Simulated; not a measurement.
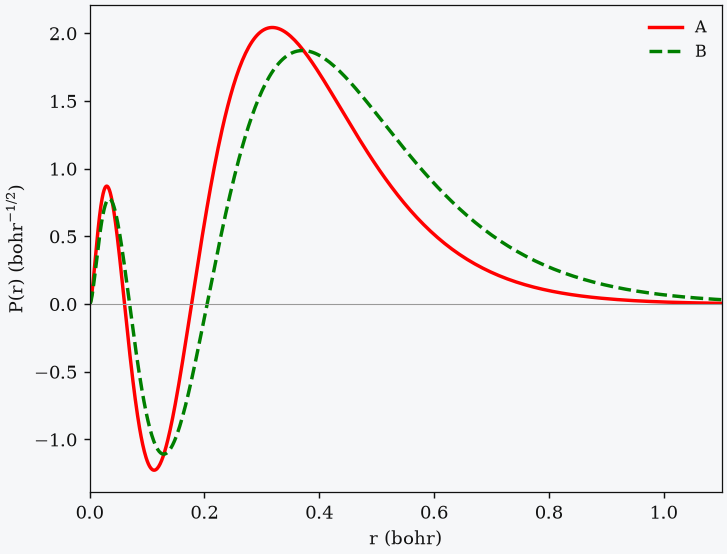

Two nuclei with the same 60 electrons, [Kr] 4d10 4f14, were computed: Am³⁵⁺; At²⁵⁺. Computed with the in-house radial solver: Dirac Kohn-Sham, PBE, spin-unpolarised, spherical densities, point nucleus.

The plot shows P(r) = r R(r) of the 4p3/2 orbital in both runs (large components where relativistic).

Q: Which curve belongs to which run?

Answer: A is Am³⁵⁺ (⟨r⟩ = 0.333 bohr, eigenvalue −2162 eV); B is At²⁵⁺ (⟨r⟩ = 0.393 bohr, eigenvalue −1344 eV). The larger nuclear charge pulls the orbital in.

Timing: of two timed runs behind this, the shorter took 0.15 s of wall time and the longer 0.16 s, on one thread (processor not recorded).
